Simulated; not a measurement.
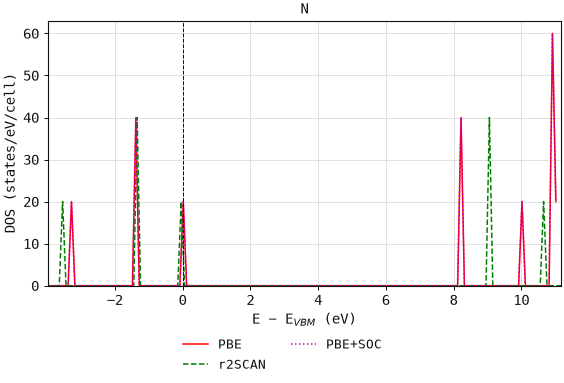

Total densities of states of N (molecule), 2 atoms in the cell, molecule type, by three methods on the same cell. Each is counted from its own valence-band top.

Q: What changes from one method to the other?

A: PBE gives a gap of 8.24 eV, r2SCAN gives a gap of 9.12 eV and PBE+SOC gives a gap of 8.24 eV.

Settings. PBE: DFT PBE, scalar-relativistic, plane waves, PAW, no spin polarisation, one k point, Γ, 420 eV cutoff, Gaussian smearing of 0.01 eV. r2SCAN: DFT r2SCAN, scalar-relativistic, plane waves, PAW, no spin polarisation, one k point, Γ, 500 eV cutoff. PBE+SOC: DFT PBE, spin-orbit coupling, plane waves, PAW, one k point, Γ, 600 eV cutoff, Gaussian smearing of 0.01 eV.

Time and hardware: 3 timed runs behind this (inputs of 2 atoms) needed 8.1 to 16 s of wall time each, on 2 to 8 threads (processor not recorded). The program was a development build.
